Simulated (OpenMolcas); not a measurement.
**PH2 (SMILES [PH2]): a chain of runs**

We compute a series of 9 runs (ROHF/3-21G, CASSCF(7,6)/3-21G, CASPT2(7,6)/3-21G, CASPT2[IPEA 0](7,6)/3-21G, SC-NEVPT2(7,6)/3-21G, PC-NEVPT2(7,6)/3-21G, MC-PDFT[tPBE](7,6)/3-21G, MRCI(7,6)/3-21G, and more) of PH2. 

The results are computed with OpenMolcas 26.06.

## (1) The molecule

PH2 has 3 atoms, charge 0, and is taken as a doublet. SMILES: `[PH2]`. The P1–H2 distance was set to 1.780 Å, away from the relaxed value.

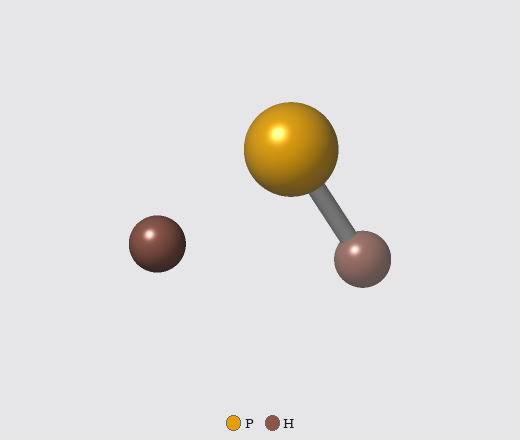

Viewed from a chosen angle; phosphorus amber, hydrogen brown.

## (2) The energy at ROHF/3-21G (run 1)

Input file step1.input:

```
* H2P Hartree-Fock

&GATEWAY
  BasLib=$CurrDir
  Coord
  3
  angstrom
  P        0.628500      -0.649576       0.278574
  H        0.114640       1.051490       0.176750
  H       -0.537600      -1.082326      -0.414606
  Basis=3-21G
  Group=NoSym

&SEWARD

&SCF
  UHF
  Spin=2
  PrOrbitals=1 1

&RASSCF
  FileOrb=$Project.UnaOrb
  Spin=2
  Nactel=1 0 0
  Inactive=8
  Ras2=1
  OutOrbitals=Canonical
  OrbListing=Nothing
```

The basis set 3-21G is read from a file made from the Basis Set Exchange's data (not shown).

On the command line:

```sh
$ export MOLCAS_MEM=1860
$ pymolcas step1.input > step1.log
```

Standard output:

```text
--- Start Module: gateway ---
[...]
--- Stop Module: gateway /rc=_RC_ALL_IS_WELL_ ---
[...]
      Basis functions           17
[...]
--- Start Module: scf ---
[...]
       Convergence after  14 Iterations
[...]
::    Total SCF energy                               -340.0943390876
[...]
      Total spin, S                                     0.5301537649
[...]
--- Stop Module: scf /rc=_RC_ALL_IS_WELL_ ---
[...]
--- Start Module: rasscf ---
[...]
      Number of active orbitals                  1
[...]
      Spin quantum number                      0.5
[...]
      Active orbitals                            1
[...]
      Number of CSFs                             1
[...]
      Number of root(s) required                 1
[...]
      Convergence after  7 iterations
[...]
      printout of CI-coefficients larger than  0.05 for root  1
      energy=    -340.091670
      conf/sym  1     Coeff  Weight
             1  u   1.00000 1.00000
      Natural orbitals and occupation numbers for root  1
      sym 1:   1.000000
      ************************************************************************************************************************
      *                                                    Final results                                                     *
[...]
::    RASSCF root number  1 Total energy:   -340.09167030
[...]
      Total electronic charge=   17.000000
      Total            charge=   -0.000000
[...]
      Dipole Moment (debye):
      Origin of the operator (angstrom)=    0.5772   -0.6108    0.2543
                   X= -7.1964E-01               Y= -8.1931E-02               Z= -4.0786E-01           Total=  8.3123E-01
      Quadrupole Moment (debye*angstrom):
[...]
--- Stop Module: rasscf /rc=_RC_ALL_IS_WELL_ ---
[...]
```

Wall time 4.2 s (1 thread of AMD EPYC 7R43 (Zen 3), shared host); peak memory 0.37 GiB.

## (3) A single-point energy at CASSCF(7,6)/3-21G (run 2)

Input file step2.inp:

```
&gateway
baslib = $CurrDir
coord
3
angstrom
P        0.628500      -0.649576       0.278574
H        0.114640       1.051490       0.176750
H       -0.537600      -1.082326      -0.414606
basis = 3-21G
group = NoSym
&seward
&rasscf
fileorb = $CurrDir/step1.RasOrb
spin = 2
nactel = 7 0 0
inactive = 5
ras2 = 6
orblisting = Nothing
orbappear = Compact
```

The basis set 3-21G is read from a file made from the Basis Set Exchange's data (not shown).

On the command line:

```sh
$ export MOLCAS_MEM=1860
$ pymolcas step2.inp > step2.log
```

Standard output:

```text
--- Start Module: gateway ---
[...]
--- Stop Module: gateway /rc=_RC_ALL_IS_WELL_ ---
--- Start Module: seward ---
[...]
      Basis functions           17
--- Stop Module: seward /rc=_RC_ALL_IS_WELL_ ---
[...]
--- Start Module: rasscf ---
[...]
      Number of active orbitals                  6
[...]
      Spin quantum number                      0.5
[...]
      Active orbitals                            6
[...]
      Number of CSFs                           210
[...]
      Number of root(s) required                 1
[...]
      Convergence after 10 iterations
[...]
      printout of CI-coefficients larger than  0.05 for root  1
      energy=    -340.143013
      conf/sym  111111     Coeff  Weight
             1  222u00   0.96891 0.93879
             5  22udu0   0.05895 0.00347
            32  220u20   0.18961 0.03595
            61  202u02   0.11528 0.01329
      Natural orbitals and occupation numbers for root  1
      sym 1:   1.994819   1.968732   1.919800   1.000000   0.082791   0.033858
      ************************************************************************************************************************
      *                                                    Final results                                                     *
[...]
::    RASSCF root number  1 Total energy:   -340.14301257
[...]
      Total electronic charge=   17.000000
      Total            charge=   -0.000000
[...]
      Dipole Moment (debye):
      Origin of the operator (angstrom)=    0.5772   -0.6108    0.2543
                   X= -7.7317E-01               Y= -7.4845E-03               Z= -4.2953E-01           Total=  8.8450E-01
      Quadrupole Moment (debye*angstrom):
[...]
--- Stop Module: rasscf /rc=_RC_ALL_IS_WELL_ ---
[...]
```

It took 3.3 s on 1 thread of AMD EPYC 7R43 (Zen 3), shared host; peak memory 0.37 GiB.

Runs 3 to 6 aren't shown in full; the table further down has their settings and results.

## (4) A single-point energy at MC-PDFT[tPBE](7,6)/3-21G (run 7)

Input file step7.input:

```
&GATEWAY
 BasLib = $CurrDir
 Coord
 3
 angstrom
 P        0.628500      -0.649576       0.278574
 H        0.114640       1.051490       0.176750
 H       -0.537600      -1.082326      -0.414606
 Basis = 3-21G
 Group = NoSym

&SEWARD

&RASSCF
 FileOrb = $CurrDir/step2.RasOrb
 Spin = 2
 Nactel = 7 0 0
 Inactive = 5
 Ras2 = 6
 OrbListing = Nothing
 OrbAppear = Compact

&MCPDFT
 KSDFT = T:PBE
```

The basis set 3-21G is read from a file made from the Basis Set Exchange's data (not shown).

On the command line:

```sh
$ export MOLCAS_MEM=1860
$ pymolcas step7.input > step7.log
```

Standard output:

```text
--- Start Module: gateway ---
[...]
--- Stop Module: gateway /rc=_RC_ALL_IS_WELL_ ---
[...]
      Basis functions           17
[...]
--- Start Module: rasscf ---
[...]
      Number of active orbitals                  6
[...]
      Spin quantum number                      0.5
[...]
      Active orbitals                            6
[...]
      Number of CSFs                           210
[...]
      Number of root(s) required                 1
[...]
      Convergence after  6 iterations
[...]
      printout of CI-coefficients larger than  0.05 for root  1
      energy=    -340.143013
      conf/sym  111111     Coeff  Weight
             1  222u00  -0.96891 0.93879
             5  22udu0  -0.05895 0.00347
            32  220u20  -0.18961 0.03595
            61  202u02  -0.11528 0.01329
      Natural orbitals and occupation numbers for root  1
      sym 1:   1.994819   1.968732   1.919797   1.000000   0.082793   0.033858
      ************************************************************************************************************************
      *                                                    Final results                                                     *
[...]
::    RASSCF root number  1 Total energy:   -340.14301257
[...]
      Total electronic charge=   17.000000
      Total            charge=   -0.000000
[...]
      Dipole Moment (debye):
      Origin of the operator (angstrom)=    0.5772   -0.6108    0.2543
                   X= -7.7328E-01               Y= -7.4617E-03               Z= -4.2958E-01           Total=  8.8462E-01
      Quadrupole Moment (debye*angstrom):
[...]
--- Stop Module: rasscf /rc=_RC_ALL_IS_WELL_ ---
[...]
--- Start Module: mcpdft ---
[...]
 ###    WARNING: Deprecation warning: KSDF should be replaced                ###
 ###    with FUNC keyword                                                    ###
 ###############################################################################
[...]
::    MCPDFT root number  1 Total energy:   -340.54821817
--- Stop Module: mcpdft /rc=_RC_ALL_IS_WELL_ ---
[...]
```

Wall time 3.6 s (1 thread of AMD EPYC 7R43 (Zen 3), shared host); peak memory 0.37 GiB.

Run 8 isn't shown in full; the table further down has it.

## (5) The energy at MRACPF(7,6)/3-21G (run 9)

Input file step9.input:

```
&GATEWAY
  BasLib = $CurrDir
  Coord
  3
  angstrom
  P        0.628500      -0.649576       0.278574
  H        0.114640       1.051490       0.176750
  H       -0.537600      -1.082326      -0.414606
  Basis = 3-21G
  Group = NoSym

&SEWARD

&RASSCF
  FileOrb = $CurrDir/step2.RasOrb
  Spin = 2
  Nactel = 7 0 0
  Inactive = 5
  Ras2 = 6
  OrbListing = Nothing
  OrbAppear = Compact

&MOTRA
  LumOrb
  Frozen = 5

&GUGA
  Electrons = 7
  Spin = 2
  Inactive = 0
  Active = 6
  CIAll = 1

&MRCI
  ACPF
```

The basis set 3-21G is read from a file made from the Basis Set Exchange's data (not shown).

On the command line:

```sh
$ export MOLCAS_MEM=1860
$ pymolcas step9.input > step9.log
```

Standard output:

```text
--- Start Module: gateway ---
[...]
--- Stop Module: gateway /rc=_RC_ALL_IS_WELL_ ---
[...]
      Basis functions           17
[...]
      Number of active orbitals                  6
[...]
      Spin quantum number                      0.5
[...]
      Active orbitals                            6
[...]
      Number of CSFs                           210
[...]
      Number of root(s) required                 1
[...]
      Convergence after  6 iterations
[...]
      printout of CI-coefficients larger than  0.05 for root  1
      energy=    -340.143013
      conf/sym  111111     Coeff  Weight
             1  222u00  -0.96891 0.93879
             5  22udu0  -0.05895 0.00347
            32  220u20  -0.18961 0.03595
            61  202u02  -0.11528 0.01329
      Natural orbitals and occupation numbers for root  1
      sym 1:   1.994819   1.968732   1.919797   1.000000   0.082793   0.033858
      ************************************************************************************************************************
      *                                                    Final results                                                     *
[...]
::    RASSCF root number  1 Total energy:   -340.14301257
[...]
      Dipole Moment (debye):
      Origin of the operator (angstrom)=    0.5772   -0.6108    0.2543
                   X= -7.7328E-01               Y= -7.4617E-03               Z= -4.2958E-01           Total=  8.8462E-01
      Quadrupole Moment (debye*angstrom):
[...]
      *** WARNING: Default frozen orbitals is overwritten by user input.
      *** Default values:   5
[...]
--- Start Module: guga ---
[...]
--- Stop Module: guga /rc=_RC_ALL_IS_WELL_ ---
--- Start Module: mrci ---
[...]
       USE THE DEFAULT ACPF G-VALUE GFAC=  0.28571428571428570
[...]
    MR ACPF CALCULATION.
[...]
            REFERENCE CI ENERGY:  -340.14301257
[...]
        ACPF CORRELATION ENERGY:    -0.02649380
                    ACPF ENERGY:  -340.16950637
[...]
      Total electronic charge=   17.000000
      Total            charge=    0.000000
[...]
  ACPF State   1     Total energy:   -340.16950637
[...]
--- Stop Module: mrci /rc=_RC_ALL_IS_WELL_ ---
[...]
```

Wall time 3.9 s (1 thread of AMD EPYC 7R43 (Zen 3), shared host); peak memory 0.37 GiB.

## (6) The series

| run | level | active rule | inactive | energy (Eh) | dipole moment (D) of the reference | wall time |
| --- | --- | --- | --- | --- | --- | --- |
| 1 | ROHF/3-21G | – | – | -340.091670 | 0.83 | 4.2 s |
| 2 | CASSCF(7,6)/3-21G | full valence | 5 | -340.143013 | 0.88 | 3.3 s |
| 3 | CASPT2(7,6)/3-21G | full valence | 5 | -340.164167 | 0.88 | 3.6 s |
| 4 | CASPT2[IPEA 0](7,6)/3-21G | full valence | 5 | -340.164885 | 0.88 | 3.3 s |
| 5 | SC-NEVPT2(7,6)/3-21G | full valence | 5 | -340.162725 | 0.88 | 3.3 s |
| 6 | PC-NEVPT2(7,6)/3-21G | full valence | 5 | -340.163067 | 0.88 | 3.3 s |
| 7 | MC-PDFT[tPBE](7,6)/3-21G | full valence | 5 | -340.548218 | 0.88 | 3.6 s |
| 8 | MRCI(7,6)/3-21G | full valence | 5 | -340.169221 | 0.88 | 4.2 s |
| 9 | MRACPF(7,6)/3-21G | full valence | 5 | -340.169506 | 0.88 | 3.9 s |

## (7) Results

| quantity | value |
| --- | --- |
| run 9, MRACPF(7,6)/3-21G: total energy | -340.16951 Eh |
| run 9, MRACPF(7,6)/3-21G: dipole moment (CASSCF density) | 0.88 D |

Below the ROHF energy at the same shape and in the same basis (3-21G): CASSCF(7,6) -51.3 mEh; CASPT2(7,6) -72.5 mEh; CASPT2[IPEA 0](7,6) -73.2 mEh; SC-NEVPT2(7,6) -71.1 mEh; PC-NEVPT2(7,6) -71.4 mEh; MRCI(7,6) -77.6 mEh. Active-space methods hold only the correlation inside their space unless a perturbation or CI step follows. All runs together took 33 s, the longest 4.2 s.
